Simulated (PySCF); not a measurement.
NMR shielding calculation of C$_{3}$H$_{6}$BrPSi

The run: NMR shielding calculation of C$_{3}$H$_{6}$BrPSi, SMILES P[SiH2]C#CCBr. Method and program: GIAO B3LYP/pcSseg-1 NMR shielding, non-relativistic, IEF-PCM chloroform (PySCF 2.14.0).

The geometry comes from this level: GFN2-xTB. Figures and captions count atoms from 1; the log counts them from 0 in places.

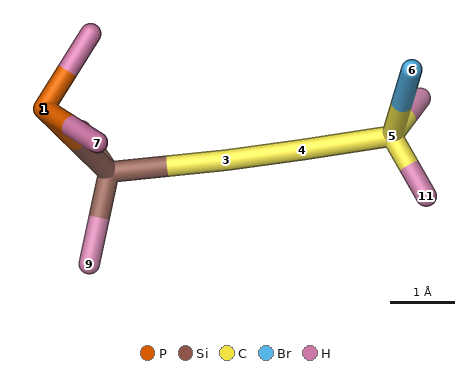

Figure 1. The structure (stick view, seen at a tilt; atoms are numbered from 1 in the order of the input). Bond lengths as drawn: Br–C 1.98 Å, C–C 1.21 to 1.44 Å, C–H 1.09 Å, C–Si 1.85 Å, H–P 1.38 Å, H–Si 1.46 Å and P–Si 2.24 Å.

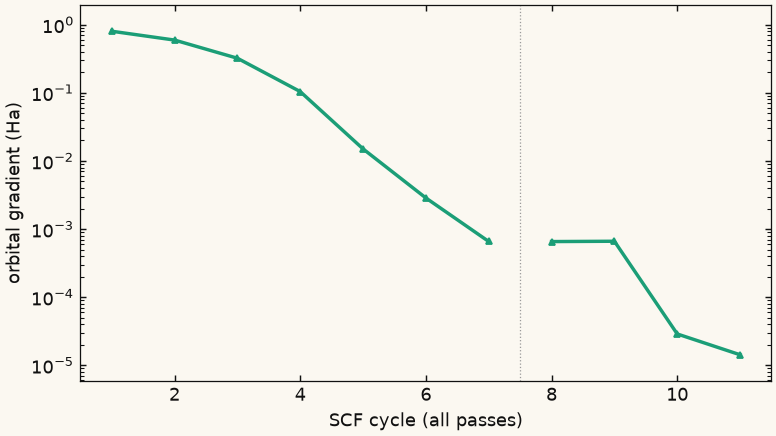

Figure 2. Convergence of the self-consistent field: orbital gradient against the SCF cycle. The dotted line marks the change from a coarse to the final integration grid. The first 7 cycles use a coarse grid, the final grid takes over at cycle 8, and the field converges after 11 cycles in all.

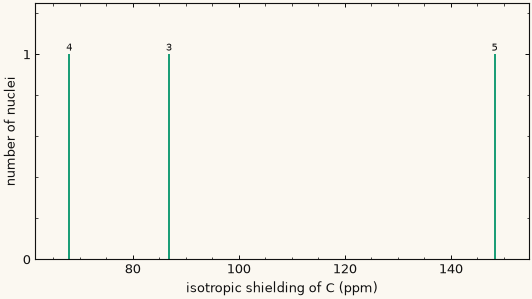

Figure 3. Isotropic shieldings of the carbon nuclei in this fixed geometry, labelled by atom number; shielding grows to the right, so chemical shift grows to the left. The least shielded is C4 (68.0 ppm), the most shielded C5 (148.2 ppm).

The input that produced these results follows, with the program's output.

## Input
```
{"job": {"xc": "B3LYP", "basis": "pcSseg-1", "solvent": "chloroform", "kind": "nmr", "pop": false}, "charge": 0, "multiplicity": 1}
P     -3.036495     0.262357    -0.261318
Si    -1.473762    -1.347556    -0.320548
C      0.226769    -0.616193    -0.366298
C      1.301152    -0.067868    -0.393794
C      2.558320     0.623729    -0.425547
Br     2.279094     2.588124    -0.403620
H     -2.416464     1.006910     0.726191
H     -2.474281     1.024917    -1.269482
H     -1.583062    -2.152198     0.898686
H     -1.656421    -2.134060    -1.542762
H      3.164193     0.399293     0.452966
H      3.112154     0.411859    -1.340714
```

The first line tells a small driver script what to run in PySCF; the rest is the geometry in Å.

Launched with:
```bash
OMP_NUM_THREADS=1 python <driver script> task.json out
```

## Output
```
coarse grid: 50528 points
cycle   1  E = -3322.6004954363  dE = -7.486e-01  |g| = 8.003e-01  |ddm| = 3.621e+00
cycle   2  E = -3322.5808910207  dE =  1.960e-02  |g| = 5.936e-01  |ddm| = 1.006e+00
cycle   3  E = -3322.6212231178  dE = -4.033e-02  |g| = 3.214e-01  |ddm| = 7.322e-01
cycle   4  E = -3322.6446358412  dE = -2.341e-02  |g| = 1.041e-01  |ddm| = 2.844e-01
cycle   5  E = -3322.6471272646  dE = -2.491e-03  |g| = 1.500e-02  |ddm| = 9.643e-02
cycle   6  E = -3322.6471862499  dE = -5.899e-05  |g| = 2.857e-03  |ddm| = 1.877e-02
cycle   7  E = -3322.6471883043  dE = -2.054e-06  |g| = 6.566e-04  |ddm| = 4.642e-03
final grid: 102784 points
cycle   8  E = -3322.6472008787  dE = -4.431e-08  |g| = 6.547e-04  |ddm| = 2.634e-03
cycle   9  E = -3322.6472008829  dE = -4.288e-09  |g| = 6.620e-04  |ddm| = 1.843e-03
cycle  10  E = -3322.6472009863  dE = -1.034e-07  |g| = 2.884e-05  |ddm| = 8.963e-04
cycle  11  E = -3322.6472009865  dE = -1.910e-10  |g| = 1.428e-05  |ddm| = 4.941e-05
converged SCF energy = -3322.6472009865

GIAO shielding tensors (ppm)
atom      isotropic    diamagn.    paramagn.     s11        s22        s33       span
  0 P      580.671     967.941    -387.270    535.127    587.090    619.796     84.670
  1 Si     409.438     882.239    -472.801    370.712    420.418    437.184     66.472
  2 C       86.812     258.497    -171.684      3.474     18.013    238.950    235.476
  3 C       68.010     270.043    -202.034    -33.353    -23.875    261.256    294.609
  4 C      148.225     248.655    -100.430    125.319    146.070    173.285     47.966
  5 Br    2075.550    3123.896   -1048.346   1357.139   1810.886   3058.626   1701.487
  6 H       30.275      32.585      -2.310     25.815     27.565     37.444     11.629
  7 H       30.276      32.051      -1.775     25.811     27.571     37.445     11.634
  8 H       27.347      29.552      -2.205     23.367     25.918     32.756      9.389
  9 H       27.349      29.134      -1.784     23.366     25.922     32.760      9.395
 10 H       27.347      27.687      -0.340     20.459     26.789     34.793     14.334
 11 H       27.348      26.685       0.663     20.459     26.790     34.795     14.336
```

## Key numbers

| quantity | value |
| --- | --- |
| outcome | converged |
| total energy | −3322.647201 hartree |
| HOMO | −7.13 eV |
| LUMO | −1.46 eV |
| dipole moment | 2.01 D |
| isotropic shielding, P | 580.7 ppm |
| isotropic shielding, Si | 409.4 ppm |
| isotropic shielding, C | 68.0 to 148.2 ppm |
| isotropic shielding, Br | 2075.6 ppm |
| isotropic shielding, H | 27.3 to 30.3 ppm |
| hardware | 1 CPU thread, shared host |
| wall time | 17 s |
| peak memory | 0.89 GiB |

## Remarks

Spin–orbit coupling is left out, which matters for the heavy atoms.

Hardware used: one thread of Arm Neoverse V2. The machine was shared with other jobs.
